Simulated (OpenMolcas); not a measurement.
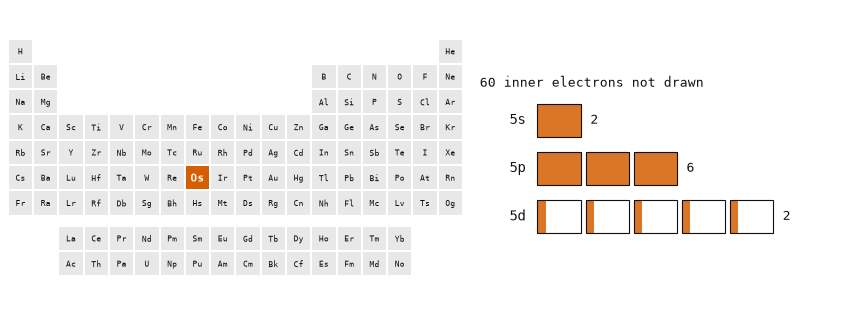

Fig. 1: Left, the place of osmium in the periodic table; right, the outer shells of the leading configuration of the lowest level: a box for each of the 2l + 1 orbitals, shaded by the share of the shell that is filled, with the electron count at the right.

# Run report: Os⁶⁺ complex, multiconfigurational calculation

Os⁶⁺ with 6 ligands (Cl; octahedron, 2.4 Å), with no charges around it. Computed at this level: state-averaged SS-CASPT2, IPEA shift 0.25, imaginary shift 0.1 hartree, closed shells 5s 5p of the metal and the valence shells of the ligands correlated, active space 2 electrons in the shell 5d, basis ANO-RCC-VDZP on the metal and ANO-RCC-VDZP on the ligands, DKH2 scalar Hamiltonian, spin-orbit coupling by RASSI with atomic mean-field integrals (OpenMolcas).

**Output (extracts)**
```
--- CASPT2 ---
Orbital specifications:
      -----------------------

      Symmetry species                           1   2
                                                ag  au
      Frozen orbitals                           29  31
      Inactive orbitals                         13  15
      Active orbitals                            5   0
      Secondary orbitals                        43  40
      Deleted orbitals                           0   0
      Number of basis functions                 90  86
Type of calculation                        SS-CASPT2
      Fock operator                              state-specific
      IPEA shift                                 0.25
      Real shift                                 0.00
      Imaginary shift                            0.10
      The input orbitals will be transformed to quasi-canonical
Reference energy:      -20003.0863593250
      E2 (Non-variational):      -1.5016056881
      Shift correction:          -0.0050334646
      E2 (Variational):          -1.5066391528
      Total energy:          -20004.5929984778
      Residual norm:              0.0000001454
      Reference weight:           0.57389
      Contributions to the CASPT2 correlation energy
      Active & Virtual Only:         -0.0023535416
      One Inactive Excited:          -0.1303892368
      Two Inactive Excited:          -1.3688629097
Reference energy:      -20003.0863593250
      E2 (Non-variational):      -1.5014052241
      Shift correction:          -0.0050226977
      E2 (Variational):          -1.5064279218
      Total energy:          -20004.5927872469
      Residual norm:              0.0000001497
      Reference weight:           0.57406
      Contributions to the CASPT2 correlation energy
      Active & Virtual Only:         -0.0023544630
      One Inactive Excited:          -0.1303454240
      Two Inactive Excited:          -1.3687053372
::    CASPT2 Root  1     Total energy: -20004.59299848
::    CASPT2 Root  2     Total energy: -20004.59278725
::    CASPT2 Root  3     Total energy: -20004.59298352
::    CASPT2 Root  4     Total energy: -20004.47424076
::    CASPT2 Root  5     Total energy: -20004.47416027
::    CASPT2 Root  6     Total energy: -20004.47444339
::    CASPT2 Root  7     Total energy: -20004.45478939
::    CASPT2 Root  8     Total energy: -20004.45397181
::    CASPT2 Root  9     Total energy: -20004.45481251
::    CASPT2 Root 10     Total energy: -20004.35163375
--- CASPT2 ---
Orbital specifications:
      -----------------------

      Symmetry species                           1   2
                                                ag  au
      Frozen orbitals                           29  31
      Inactive orbitals                         13  15
      Active orbitals                            5   0
      Secondary orbitals                        43  40
      Deleted orbitals                           0   0
      Number of basis functions                 90  86
Type of calculation                        SS-CASPT2
      Fock operator                              state-specific
      IPEA shift                                 0.25
      Real shift                                 0.00
      Imaginary shift                            0.10
      The input orbitals will be transformed to quasi-canonical
Reference energy:      -20003.0567558801
      E2 (Non-variational):      -1.5171013744
      Shift correction:          -0.0053671161
      E2 (Variational):          -1.5224684905
      Total energy:          -20004.5792243706
      Residual norm:              0.0000001418
      Reference weight:           0.56764
      Contributions to the CASPT2 correlation energy
      Active & Virtual Only:         -0.0039811370
      One Inactive Excited:          -0.1312594499
      Two Inactive Excited:          -1.3818607876
Reference energy:      -20003.0567558798
      E2 (Non-variational):      -1.5180566844
      Shift correction:          -0.0054558633
      E2 (Variational):          -1.5235125477
      Total energy:          -20004.5802684275
      Residual norm:              0.0000001176
      Reference weight:           0.56659
      Contributions to the CASPT2 correlation energy
      Active & Virtual Only:         -0.0040228115
      One Inactive Excited:          -0.1313870797
      Two Inactive Excited:          -1.3826467932
::    CASPT2 Root  1     Total energy: -20004.57922437
::    CASPT2 Root  2     Total energy: -20004.58026843
::    CASPT2 Root  3     Total energy: -20004.57976107
::    CASPT2 Root  4     Total energy: -20004.58055989
::    CASPT2 Root  5     Total energy: -20004.58052661
::    CASPT2 Root  6     Total energy: -20004.55192305
::    CASPT2 Root  7     Total energy: -20004.46917978
::    CASPT2 Root  8     Total energy: -20004.47033676
::    CASPT2 Root  9     Total energy: -20004.46888227
::    CASPT2 Root 10     Total energy: -20004.45566016
::    CASPT2 Root 11     Total energy: -20004.45359382
::    CASPT2 Root 12     Total energy: -20004.45352385
::    CASPT2 Root 13     Total energy: -20004.35127402
::    CASPT2 Root 14     Total energy: -20004.35127803
::    CASPT2 Root 15     Total energy: -20004.32917473
```

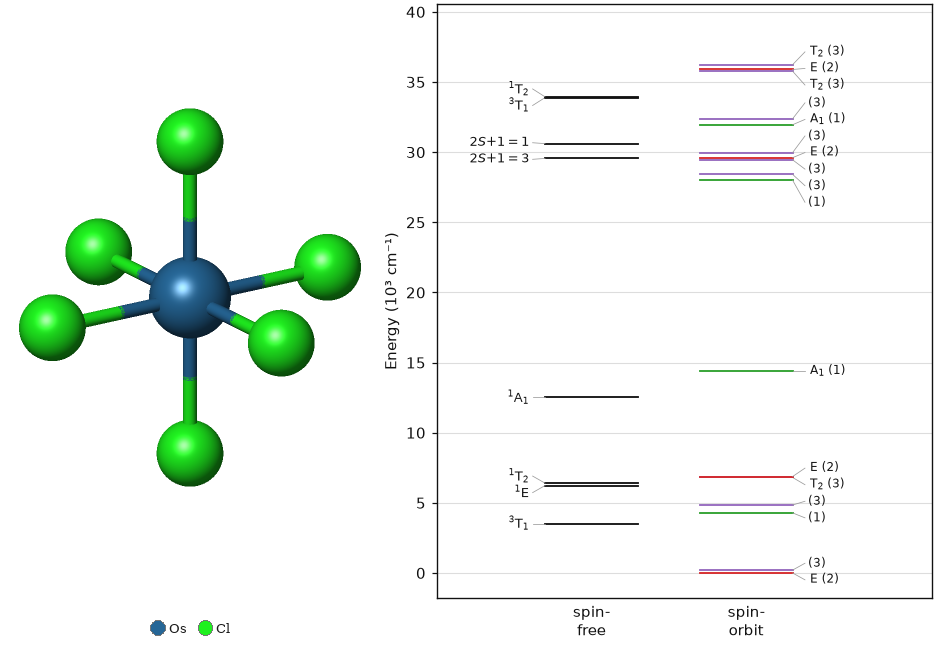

Fig. 2: Os⁶⁺ (5d²) with 6 ligands, Cl⁻, at 2.4 Å (arrangement: octahedron, Oh), and its levels. Labels give the representation in O, Td, D4 or D3 as the site allows (double group for half-integer spin) where it could be assigned and, in brackets, the degeneracy; spin-free states, where drawn, share the zero of the spin-orbit levels. The ground level is E, doubly degenerate, 84 % from states of spin multiplicity 3. Its principal g values are all close to zero. The next level lies at 206 cm⁻¹. The lowest spin-free state is ³T₁; of the same spin there follows at 30,400 cm⁻¹ (³T₁) above it.

**Input**
```
&GATEWAY
Coord
7

Os 0.0 0.0 0.0
Cl 2.400000 0.000000 0.000000
Cl 0.000000 2.400000 0.000000
Cl -2.400000 0.000000 0.000000
Cl 0.000000 -2.400000 0.000000
Cl 0.000000 0.000000 2.400000
Cl 0.000000 0.000000 -2.400000
Basis=Os.ANO-RCC-VDZP,Cl.ANO-RCC-VDZP
Group=XYZ
NoMove
AngMom=0.0 0.0 0.0
AMFI
RICD
&SEWARD
&RASSCF
FileOrb=start.orb
Symmetry=1
Spin=3
nActEl=2 0 0
Inactive=42 46
Ras2=5 0
CIRoot=10 10 1
SDav=10
CIMx=300
Iter=150 100
PrWF=0.3
OrbListing=Nothing
MaxOrb=0
LevShft=1.0
>>> COPY $Project.JobIph JOB001
&RASSCF
FileOrb=start.orb
Symmetry=1
Spin=1
nActEl=2 0 0
Inactive=42 46
Ras2=5 0
CIRoot=15 15 1
SDav=15
CIMx=300
Iter=150 100
PrWF=0.3
OrbListing=Nothing
MaxOrb=0
LevShft=1.0
>>> COPY $Project.JobIph JOB002
&RASSI
NrOfJobIphs=2 10 15
1 2 3 4 5 6 7 8 9 10
1 2 3 4 5 6 7 8 9 10 11 12 13 14 15
IphNames
JOB001
JOB002
EJob
SpinOrbit
DIPRint=1.0
SOCoupling=1000.0
Subsets=2
Property=9
'ANGMOM' 1 'ANGMOM' 2 'ANGMOM' 3 'MLTPL  1' 1 'MLTPL  1' 2 'MLTPL  1' 3
'AMFI' 1 'AMFI' 2 'AMFI' 3
SOProperty=3
'ANGMOM' 1 'ANGMOM' 2 'ANGMOM' 3
>>> COPY JOB001 $Project.JobIph
&CASPT2
Multistate=10 1 2 3 4 5 6 7 8 9 10
NoMult
Frozen=29 31
IPEA=0.25
Imaginary=0.1
MaxIter=60
WThr=0.0 0.3 0.05
PrWF=0.5
NoMix
>>> COPY JOB002 $Project.JobIph
&CASPT2
Multistate=15 1 2 3 4 5 6 7 8 9 10 11 12 13 14 15
NoMult
Frozen=29 31
IPEA=0.25
Imaginary=0.1
MaxIter=60
WThr=0.0 0.3 0.05
PrWF=0.5
NoMix
```

The file start.orb holds starting orbitals from an earlier step. A driver script formed the levels outside the program, from RASSI's spin-orbit matrix and the CASPT2 energies (for multi-state variants, the effective Hamiltonian), averaged over the components of each term or state. The log and the time are those of the CASPT2 step.

Run as:
```bash
OMP_NUM_THREADS=1 MOLCAS_MEM=2457 MOLCAS_PROJECT=a pymolcas a.inp > a.log  # once for each step of the input, in one work folder
```

**Summary**

| quantity | value |
| --- | --- |
| outcome | converged; degenerate states are split by up to 469 cm⁻¹ |
| energy of the lowest spin-free term | −20004.59292 hartree |
| energy of the lowest spin-orbit level | −20004.60894 hartree |
| CASPT2 correlation energy | −1.5066 hartree |
| largest spread among components of a term | 468.9 cm⁻¹ |
| lowest reference weight | 0.527 |
| hardware | 1 thread of Arm Neoverse V1, 24 GiB of memory available, shared host |
| wall time | 2 min |
| peak memory | 0.6 GiB |

**Notes**

The components of ¹T2, which symmetry makes degenerate, are split by 469 cm⁻¹ in CASPT2, and those of 4 more by over 50 cm⁻¹. This is an artefact; the levels of such states rest on averages and are uncertain by about as much. Caveats: covalent bonds, ligand orbitals missing from the active space; distances are set from ionic radii, not optimised.
